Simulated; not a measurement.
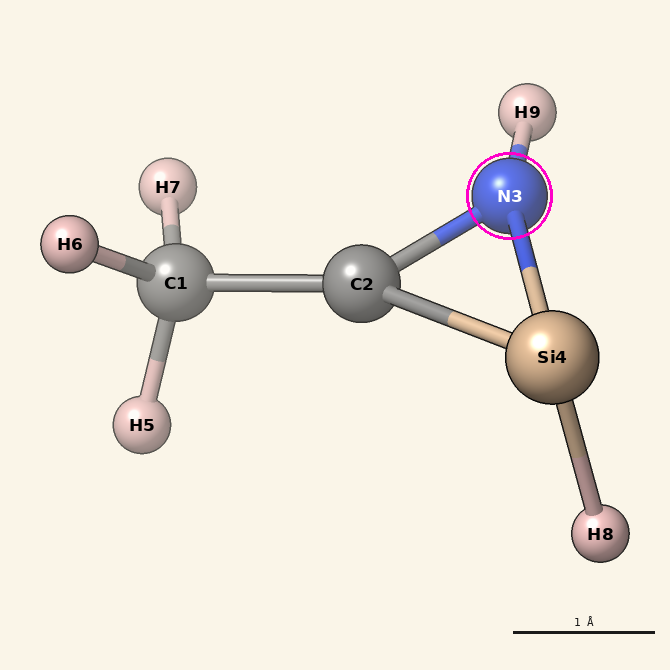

Orthographic view. Distant atoms are faded towards the background colour. Computed geometry: PBE0-D4/def2-TZVP optimisation. No frequency run is at hand to confirm it as a minimum.

Name the neighbours of the circled atom.

The circled atom is N3; it is bonded to C2, Si4, H9.

Of N3 and H9, which is nearer the viewer?

N3; the bond to H9 points away from the viewer, so it looks shorter than its 1.02 Å.

What is the shortest path along bonds from the circled atom to H6?

N3–C2–C1–H6, 3 bonds; through space the two are 3.18 Å apart.

Which atom is nearest the viewer?

Si4, 1.5 Å in front of the mean position.

Run time: the PBE0-D4/def2-TZVP run behind this (9 atoms in its input) took 28 s on 2 threads of Arm Neoverse V2. The host was shared with other jobs. The program was a development build.
